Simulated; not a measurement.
## C4H4N2 (charge +1): single-point calculation

The run: single-point calculation of C4H4N2 (succinonitrile), charge +1, multiplicity 2. Method and program: CCSD(T)/ANO-RCC-VDZ, UHF, sfX2C.

The geometry is that of the parent species in another charge or spin state. The geometry comes from this level: PBE0-D4/def2-TZVP.

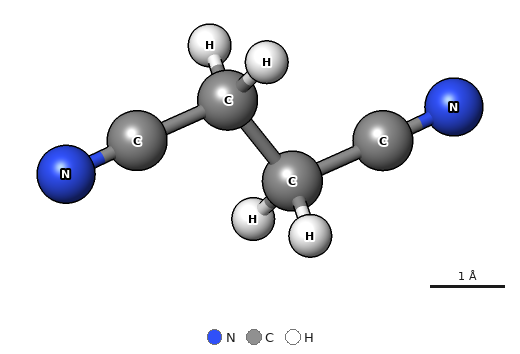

*The input geometry (ball-and-stick view, seen at a tilt).*

Bond lengths as drawn: C–C 1.45 to 1.54 Å, C–H 1.09 Å and C–N 1.15 Å.

Key numbers

| quantity | value |
| --- | --- |
| outcome | converged |
| total energy | −262.905875 hartree |
| SCF energy | −262.304023 hartree |
| MP2 energy | −262.851813 hartree |
| CCSD energy | −262.885119 hartree |
| correlation energy | −0.601852 hartree |
| (T) correction | −0.020756 hartree |
| basis functions | 62 |
| T1 diagnostic | 0.041 |
| ⟨S²⟩ | 0.764 |
| SCF solution under orbital rotations | stable |
| hardware | 1 thread of Arm Neoverse V2, 24 GiB of memory available, shared host |
| wall time | 27 s |
| peak memory | 0.31 GiB |

Input
```yaml
crystal:
  periodic: [false, false, false]
  atoms:
    - {symbol: "N", position_ang: [-1.530220, -2.083450, 1.441060]}
    - {symbol: C, position_ang: [-1.167830, -1.107160, 0.955810]}
    - {symbol: C, position_ang: [-0.682880, 0.112330, 0.332450]}
    - {symbol: C, position_ang: [0.682730, -0.112390, -0.332700]}
    - {symbol: C, position_ang: [1.168020, 1.107250, -0.955510]}
    - {symbol: N, position_ang: [1.530730, 2.083680, -1.440240]}
    - {symbol: H, position_ang: [-1.413810, 0.447600, -0.407180]}
    - {symbol: H, position_ang: [-0.610070, 0.894280, 1.092030]}
    - {symbol: H, position_ang: [0.609820, -0.894040, -1.092580]}
    - {symbol: H, position_ang: [1.413520, -0.448100, 0.406870]}
basis:
  gaussian:
    orbitals: ANO-RCC-VDZ.json
total_charge: 1
scf:
  omitted_lower_state_checks: [cluster_reference, increment]
correlation:
  method: ccsd_t
  frozen_orbitals: {C: 1, H: 0, "N": 1}
magnetization:
  spin_polarized: true
  initial_magnetization: 1
```

Launched with:
```bash
dft run molecule.yaml --threads 1 --pin off --max-ram 3480MiB --events-out events.jsonl --progress --plain --runs-dir runs
```

The program's output
```
Functional definition: HF
  name "HF"
  exchange = exact_x
  correlation = 0
these checks for a lower state are left out or cut short: cluster_reference, increment
852 factors; integrals over basis functions are off by at most 3.6e-4 eV
mean field evaluation 1: about -7132.2346 eV, gradient 2.7e1 eV
mean field evaluation 2: about -7132.4057 eV, gradient 2.7e1 eV
mean field evaluation 4: about -7136.6199 eV, gradient 3.8e0 eV
mean field evaluation 8: about -7136.8565 eV, gradient 5.8e-1 eV
mean field evaluation 16: about -7136.8879 eV, gradient 1.2e-1 eV
mean field evaluation 32: about -7137.6561 eV, gradient 2.6e-6 eV
mean field evaluation 64: about -7137.6553 eV, gradient 8.7e-2 eV
mean field evaluation 96: about -7137.6561 eV, gradient 6.3e-8 eV
mean field evaluation 128: about -7137.6042 eV, gradient 2.7e-1 eV
mean field evaluation 160: about -7137.6145 eV, gradient 1.1e-1 eV
mean field evaluation 192: about -7136.8877 eV, gradient 1.1e-1 eV
mean field evaluation 224: about -7137.2866 eV, gradient 1.3e-1 eV
mean field -7137.65609321 eV, -262.3040233486 hartree, gradient 1.7e-7 eV, S^2 0.763510; 15 other end points of the search recorded, 0 dependent functions left out
6 core orbitals not correlated: weight in the atoms' cores, before any rotation towards them, 1.000 or more for the frozen orbitals, at most 0.000 for the correlated occupied ones
reference -7137.65609321 eV, -262.3040233486 hartree; 15, 14 occupied and 41, 42 virtual orbitals, 852 factors
second order -14.90612145 eV of doubles, -0.00000000 eV of singles
cycle   1  -14.88974469 eV  change    1.6e-2 eV  update   1.3e-1
cycle   2  -15.54042918 eV  change   -6.5e-1 eV  update   4.6e-2
cycle   3  -15.74397015 eV  change   -2.0e-1 eV  update   3.3e-2
cycle   4  -15.78173215 eV  change   -3.8e-2 eV  update   1.8e-2
cycle   5  -15.79188208 eV  change   -1.0e-2 eV  update   1.6e-2
cycle   6  -15.79540720 eV  change   -3.5e-3 eV  update   1.1e-2
cycle   7  -15.79544570 eV  change   -3.9e-5 eV  update   9.3e-3
cycle   8  -15.79851514 eV  change   -3.1e-3 eV  update   7.4e-3
cycle   9  -15.80524861 eV  change   -6.7e-3 eV  update   6.4e-3
cycle  10  -15.80692742 eV  change   -1.7e-3 eV  update   5.6e-3
cycle  11  -15.80903809 eV  change   -2.1e-3 eV  update   3.8e-3
cycle  12  -15.81038240 eV  change   -1.3e-3 eV  update   2.2e-3
cycle  13  -15.81079311 eV  change   -4.1e-4 eV  update   1.1e-3
cycle  14  -15.81138482 eV  change   -5.9e-4 eV  update   4.9e-4
cycle  15  -15.81198962 eV  change   -6.0e-4 eV  update   2.8e-4
cycle  16  -15.81211006 eV  change   -1.2e-4 eV  update   1.3e-4
cycle  17  -15.81229124 eV  change   -1.8e-4 eV  update   8.1e-5
cycle  18  -15.81236141 eV  change   -7.0e-5 eV  update   3.9e-5
cycle  19  -15.81239633 eV  change   -3.5e-5 eV  update   1.9e-5
cycle  20  -15.81240696 eV  change   -1.1e-5 eV  update   1.3e-5
perturbative correction -0.56481074 eV, -0.0207564118 hartree
Total energy: -7154.03331091 eV, -262.9058749981 hartree
Relativity: scalar
Checks for a lower state left out: cluster_reference, increment
```
